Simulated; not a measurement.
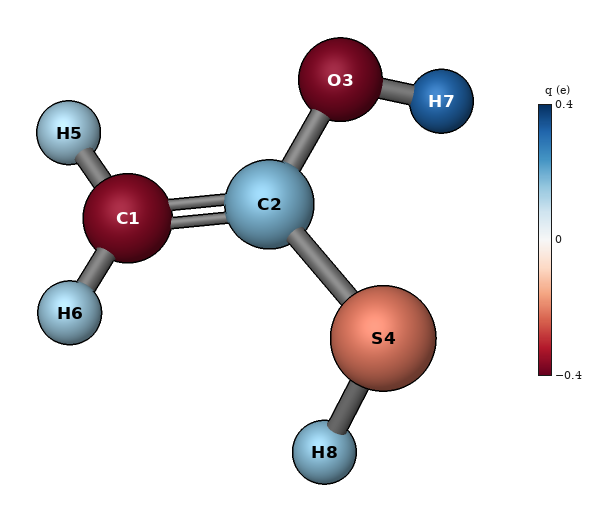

Atoms are coloured by their Mulliken charges. The geometry was computed by an optimisation with PBE0-D4/def2-TZVP. No frequency run is at hand to confirm it as a minimum. Properties computed with RKS PBE0-D4/def2-TZVP.

Give the Mulliken charges atom by atom.

```tsv
atom	value (e)
C1	−0.36
C2	0.18
O3	−0.37
S4	−0.21
H5	0.14
H6	0.15
H7	0.32
H8	0.17
```

Mulliken values depend strongly on the basis set and can even reverse the polarity of a bond.

The PBE0-D4/def2-TZVP relaxation behind this (8 atoms in its input) needed 50 s of wall time on 2 threads of Arm Neoverse V2. The host was shared, so the time is rough. The program was a development build.
